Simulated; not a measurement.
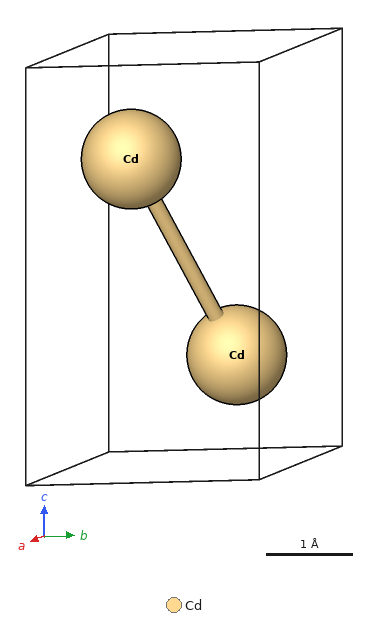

The structure as given in the input (ball-and-stick view of the cell of the calculation, seen slightly off an axis). An atom can appear more than once, as a periodic image. Near neighbours in the periodic cell (some may lie outside the picture): Cd has 12 Cd at 2.78 to 2.96 Å.

**Geometry relaxation, with input and output: Cd**

The run: geometry relaxation of Cd (2 atoms in the cell). Method and program: DFT, scan0x, plane waves, PAW.

**The input**
```yaml
crystal:
  lattice:
    - [2.7793000858, 0.0, 0.0]
    - [-1.3896500429, 2.406944479, 0.0]
    - [0.0, 0.0, 4.9672679209]
  atoms:
    - { symbol: Cd, position: [0.3333333333, 0.6666666667, 0.25] }
    - { symbol: Cd, position: [0.6666666667, 0.3333333333, 0.75] }
kpoints:
  mp_grid: { grid: [14, 14, 8] }
scf:
  occupations: { method: fermi_dirac, width: 0.05 }
  max_iter: 50
hamiltonian:
  xc: scan0x
  pseudopotentials: { kind: paw }
output:
  forces: true
  stress: true
relax:
  f_tol: 0.005
  max_steps: 30
  cell: { stress_tol: 0.11, fix: [volume] }
```

Run on 1 thread of Arm Neoverse V1, 112 GiB of memory available, shared host.

Run as:
```bash
dft run input.yaml --threads 1 --pin off --max-ram 2048MiB --backend cpu --events-out ev --progress --plain --runs-dir out
```

**Log**
```
Error: YAML parse error: error: line 15 column 7: hamiltonian.xc: unknown variant `scan0x`, expected one of `lda`, `lda-pw`, `pw92`, `pbe`, `pbesol`, `rpbe`, `revpbe`, `blyp`, `pbe0`, `revpbe0`, `b3lyp`, `b3lyp5`, `hse06`, `wpbeh`, `hiss`, `lc_wpbe`, `cam_b3lyp`, `hf`, `r2scan`, `r2scanh`, `r2scan0`, `r2scan50`
  --> <input>:15:7
   |
13 |   max_iter: 50
14 | hamiltonian:
15 |   xc: scan0x
   |       ^ hamiltonian.xc: unknown variant `scan0x`, expected one of `lda`, `lda-pw`, `pw92`, `pbe`, `pbesol`, `rpbe`, `revpbe`, `blyp`, `pbe0`, `revpbe0`, `b3lyp`, `b3lyp5`, `hse06`, `wpbeh`, `hiss`, `lc_wpbe`, `cam_b3lyp`, `hf`, `r2scan`, `r2scanh`, `r2scan0`, `r2scan50`
16 |   pseudopotentials: { kind: paw }
17 | output:
   |
```

**What the run reported**

| quantity | value |
| --- | --- |
| outcome | refused by the program |
| space group (tolerance 0.01 Å) | P6₃/mmc (194) |

The input was spoiled on purpose: an unknown functional (`hamiltonian.xc`). The program refused the input: “YAML parse error: error: line 15 column 7: hamiltonian.xc: unknown variant `scan0x`, expected one of `lda`, `lda-pw`, `pw92`, `pbe`, `pbesol`, `rpbe`, `revpbe`, `blyp`, `pbe0`, `revpbe0`, `b3lyp`, `b3lyp5`, `hse06`, `wpbeh`, `hiss`, `lc_wpbe`, `cam_b3lyp`, `hf`, `r2scan`, `r2scanh`, `r2scan0`, `r2scan50` …”

Run time: the run behind this (2 atoms in its input) lasted 0.03 s of wall time on one thread of Arm Neoverse V1. The machine was shared, and the program was a development build.
